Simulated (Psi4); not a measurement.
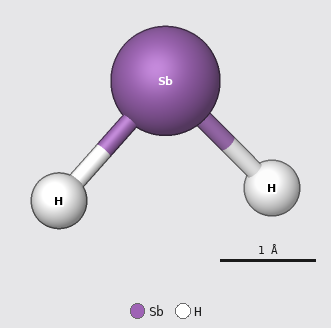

Figure 1. The structure as given in the input (ball-and-stick view, seen at a tilt). Sticks mark near contacts.

SbH₂: single-point calculation

SbH₂, multiplicity 2, SMILES [SbH2], computed with MP2/def2-SVPD, UHF, core potentials def2 (Psi4 1.11).

The geometry comes from this level: PBE0-D4/def2-TZVP.

Input (job.py):
```python
import psi4

psi4.set_memory('1600 MB')
psi4.set_num_threads(1)
psi4.set_output_file('h2sb.out', False)

mol = psi4.geometry("""
0 2
Sb     0.659800    -0.346300     0.315700
H      0.046700     1.244200     0.163200
H     -0.717300    -0.962700    -0.492100
symmetry c1
""")

psi4.set_options({
    'basis': 'def2-SVPD',
    'reference': 'uhf',
    'scf_type': 'df',
    'num_frozen_docc': 4,
})

energy_value = psi4.energy('mp2')
print('E =', round(energy_value, 9))
```

Launched with:
```bash
python job.py
```

Output:
```
Psi4 1.11 release

   => Loading Basis Set <=

    Name: DEF2-SVPD
    Role: ORBITAL
    Keyword: BASIS

    !!!  WARNING: ECP capability is in beta. Please check occupations closely.  !!!

         ---------------------------------------------------------
                                   SCF
                              UHF Reference
                        1 Threads,   1525 MiB Core
         ---------------------------------------------------------

  ==> Geometry <==

    Molecular point group: c1
    Full point group: Cs

    Geometry (in Angstrom), charge = 0, multiplicity = 2:

       Center              X                  Y                   Z               Mass
    ------------   -----------------  -----------------  -----------------  -----------------
         SB           0.018101167620    -0.008024864008    -0.000000000000   120.903812000000
         H           -0.594207505114     1.590072817391    -0.000000000000     1.007825032230
         H           -1.577300541392    -0.627369353675     0.000000000000     1.007825032230

  Running in c1 symmetry.

  Rotational constants: A =      5.83188  B =      5.68596  C =      2.87900 [cm^-1]
  Rotational constants: A = 174835.43010  B = 170460.86689  C =  86310.21890 [MHz]
  Nuclear repulsion =   14.441752902689419

  Charge       = 0
  Multiplicity = 2
  Electrons    = 25
  Nalpha       = 13
  Nbeta        = 12

  ==> Algorithm <==

  SCF Algorithm Type is DF.
  DIIS enabled.
  MOM disabled.
  Fractional occupation disabled.
  Guess Type is SAD.
  Energy threshold   = 1.00e-08
  Density threshold  = 1.00e-08
  Integral threshold = 1.00e-12

  ==> Primary Basis <==

  Basis Set: DEF2-SVPD
    Blend: DEF2-SVPD
    Number of shells: 20
    Number of basis functions: 48
    Number of Cartesian functions: 51
    Spherical Harmonics?: true
    Max angular momentum: 2

  Core potential: DEF2-SVPD
    Number of shells: 4
    Number of ECP primitives: 18
    Number of ECP core electrons: 28
    Max angular momentum: 3

   => Loading Basis Set <=

    Name: (DEF2-SVPD AUX)
    Role: JKFIT
    Keyword: DF_BASIS_SCF

  ==> Integral Setup <==

  DFHelper Memory: AOs need 0.005 GiB; user supplied 1.118 GiB.
  SCF_SUBTYPE=INCORE selected. In-core MEM_DF algorithm will be used.
  Using in-core AOs.

  ==> MemDFJK: Density-Fitted J/K Matrices <==

    J tasked:                   Yes
    K tasked:                   Yes
    wK tasked:                   No
    Memory [MiB]:              1144
    Algorithm:                 Core
    Schwarz Cutoff:           1E-12
    Mask sparsity (%):       0.0000
    Fitting Condition:        1E-10

   => Auxiliary Basis Set <=

  Basis Set: (DEF2-SVPD AUX)
    Blend: DEF2-UNIVERSAL-JKFIT
    Number of shells: 58
    Number of basis functions: 254
    Number of Cartesian functions: 349
    Spherical Harmonics?: true
    Max angular momentum: 5

  Minimum eigenvalue in the overlap matrix is 2.9763540361E-03.
  Reciprocal condition number of the overlap matrix is 6.1675695306E-04.
    Using symmetric orthogonalization.

  ==> Pre-Iterations <==

  SCF Guess: Superposition of Atomic Densities via on-the-fly atomic UHF (no occupation information).

   -------------------------
    Irrep   Nso     Nmo
   -------------------------
     A         48      48
   -------------------------
    Total      48      48
   -------------------------

  ==> Iterations <==

                           Total Energy        Delta E     RMS |[F,P]|

   @DF-UHF iter SAD:  -238.51315545220336   -2.38513e+02   0.00000e+00
   @DF-UHF iter   1:  -240.31552717664627   -1.80237e+00   7.60008e-03 ADIIS/DIIS
   @DF-UHF iter   2:  -240.38906824306773   -7.35411e-02   2.73285e-03 ADIIS/DIIS
   @DF-UHF iter   3:  -240.39431966727483   -5.25142e-03   3.27526e-04 ADIIS/DIIS
   @DF-UHF iter   4:  -240.39471103832102   -3.91371e-04   1.15539e-04 ADIIS/DIIS
   @DF-UHF iter   5:  -240.39478148075762   -7.04424e-05   4.22367e-05 DIIS
   @DF-UHF iter   6:  -240.39479361228311   -1.21315e-05   1.97571e-05 DIIS
   @DF-UHF iter   7:  -240.39479717984500   -3.56756e-06   9.96977e-06 DIIS
   @DF-UHF iter   8:  -240.39479836589535   -1.18605e-06   3.69235e-06 DIIS
   @DF-UHF iter   9:  -240.39479851938148   -1.53486e-07   8.32114e-07 DIIS
   @DF-UHF iter  10:  -240.39479852471138   -5.32989e-09   1.75701e-07 DIIS
   @DF-UHF iter  11:  -240.39479852492673   -2.15351e-10   5.73842e-08 DIIS
   @DF-UHF iter  12:  -240.39479852495504   -2.83080e-11   2.30089e-08 DIIS
   @DF-UHF iter  13:  -240.39479852496035   -5.31486e-12   9.85647e-09 DIIS
  Energy and wave function converged.

  ==> Post-Iterations <==

   @Spin Contamination Metric:   1.566592533E-02
   @S^2 Expected:                7.500000000E-01
   @S^2 Observed:                7.656659253E-01
   @S   Expected:                5.000000000E-01
   @S   Observed:                5.000000000E-01

    Orbital Energies [Eh]
    ---------------------

    Alpha Occupied:

       1A     -6.525958     2A     -4.599314     3A     -4.593266
       4A     -4.588851     5A     -1.626257     6A     -1.624593
       7A     -1.621936     8A     -1.620112     9A     -1.616551
      10A     -0.749309    11A     -0.458535    12A     -0.388477
      13A     -0.324584

    Alpha Virtual:

      14A      0.079163    15A      0.096612    16A      0.133472
      17A      0.164392    18A      0.166599    19A      0.170294
      20A      0.238166    21A      0.241321    22A      0.280459
      23A      0.282527    24A      0.367751    25A      0.369889
      26A      0.370055    27A      0.399188    28A      0.431103
      29A      0.542412    30A      0.581875    31A      0.585804
      32A      0.653793    33A      0.662839    34A      0.695028
      35A      0.784423    36A      0.844731    37A      1.046656
      38A      1.157792    39A      1.846961    40A      1.926939
      41A      1.944902    42A      1.992118    43A      2.170565
      44A      2.182836    45A     18.626560    46A     19.397329
      47A     19.461900    48A     55.196126

    Beta Occupied:

       1A     -6.520531     2A     -4.592177     3A     -4.588389
       4A     -4.585430     5A     -1.621235     6A     -1.619077
       7A     -1.617574     8A     -1.614127     9A     -1.613392
      10A     -0.691784    11A     -0.458697    12A     -0.370769

    Beta Virtual:

      13A      0.019798    14A      0.085434    15A      0.101220
      16A      0.163460    17A      0.172862    18A      0.187262
      19A      0.188512    20A      0.239171    21A      0.248803
      22A      0.286585    23A      0.288602    24A      0.374195
      25A      0.375821    26A      0.390173    27A      0.401279
      28A      0.482033    29A      0.563099    30A      0.588619
      31A      0.603746    32A      0.698670    33A      0.700708
      34A      0.705197    35A      0.819962    36A      0.848042
      37A      1.043096    38A      1.156687    39A      1.842030
      40A      1.925651    41A      1.944098    42A      1.988069
      43A      2.169948    44A      2.182744    45A     18.643328
      46A     19.399282    47A     19.464593    48A     55.197629

    Final Occupation by Irrep:
              A
    DOCC [    12 ]
    SOCC [     1 ]
    NA   [    13 ]
    NB   [    12 ]

  @DF-UHF Final Energy:  -240.39479852496035

   => Energetics <=

    Nuclear Repulsion Energy =             14.4417529026894194
    One-Electron Energy =                -449.4421816618112757
    Two-Electron Energy =                 194.6056302341615094
    Total Energy =                       -240.3947985249603505

  UHF NO Occupations:
  HONO-2 :   11  A 1.9987008
  HONO-1 :   12  A 1.9941811
  HONO-0 :   13  A 1.0000000
  LUNO+0 :   14  A 0.0058189
  LUNO+1 :   15  A 0.0012992
  LUNO+2 :   16  A 0.0006409
  LUNO+3 :   17  A 0.0000428

Computation Completed

Properties will be evaluated at   0.000000,   0.000000,   0.000000 [a0]

Properties computed using the SCF density matrix

 Multipole Moments:

 ------------------------------------------------------------------------------------
     Multipole            Electronic (a.u.)      Nuclear  (a.u.)        Total (a.u.)
 ------------------------------------------------------------------------------------

 L = 1.  Multiply by 2.5417464519 to convert [e a0] to [Debye]
 Dipole X            :          3.3852853           -3.3168118            0.0684735
 Dipole Y            :         -1.5008006            1.4704556           -0.0303450
 Dipole Z            :          0.0000008            0.0000000            0.0000008
 Magnitude           :                                                    0.0748962

 ------------------------------------------------------------------------------------

	total time  =          0 seconds =       0.00 minutes

  //>>>>>>>>>>>>>>>>>>>>>>>>>>>>>>>>>>>//
  //               DFMP2               //
  //<<<<<<<<<<<<<<<<<<<<<<<<<<<<<<<<<<<//

   => Loading Basis Set <=

    Name: (DEF2-SVPD AUX)
    Role: RIFIT
    Keyword: DF_BASIS_MP2

	 --------------------------------------------------------
	                          DF-MP2
	      2nd-Order Density-Fitted Moller-Plesset Theory
	              UMP2 Wavefunction,   1 Threads

	 --------------------------------------------------------

	 --------------------------------------------------------
	                 NBF =    48, NAUX =   176
	 --------------------------------------------------------
	   CLASS    FOCC     OCC    AOCC    AVIR     VIR    FVIR
	   ALPHA       4      13       9      35      35       0
	    BETA       4      12       8      36      36       0
	 --------------------------------------------------------

	-----------------------------------------------------------
	 ==================> DF-MP2 Energies <====================
	-----------------------------------------------------------
	 Reference Energy          =    -240.3947985249603505 [Eh]
	 Singles Energy            =      -0.0000000000000000 [Eh]
	 Same-Spin Energy          =      -0.0246915782603413 [Eh]
	 Opposite-Spin Energy      =      -0.0907518196516926 [Eh]
	 Correlation Energy        =      -0.1154433979120340 [Eh]
	 Total Energy              =    -240.5102419228723818 [Eh]
	-----------------------------------------------------------
	 ================> DF-SCS-MP2 Energies <==================
	-----------------------------------------------------------
	 SCS Same-Spin Scale       =       0.3333333333333333 [-]
	 SCS Opposite-Spin Scale   =       1.2000000000000000 [-]
	 SCS Same-Spin Energy      =      -0.0082305260867804 [Eh]
	 SCS Opposite-Spin Energy  =      -0.1089021835820311 [Eh]
	 SCS Correlation Energy    =      -0.1171327096688116 [Eh]
	 SCS Total Energy          =    -240.5119312346291736 [Eh]
	-----------------------------------------------------------

	total time  =          0 seconds =       0.00 minutes
```

Standard output:
```
E = -240.510241923
```

Results in brief:

- outcome: converged
- total energy: −240.510242 hartree
- SCF energy: −240.394799 hartree
- MP2 energy: −240.510242 hartree
- correlation energy: −0.115443 hartree
- basis functions: 48
- ⟨S²⟩: 0.766
- hardware: 1 thread of Intel Xeon (Granite Rapids), 16 GiB of memory available, shared host
- wall time: 1.4 s
- peak memory: 0.19 GiB
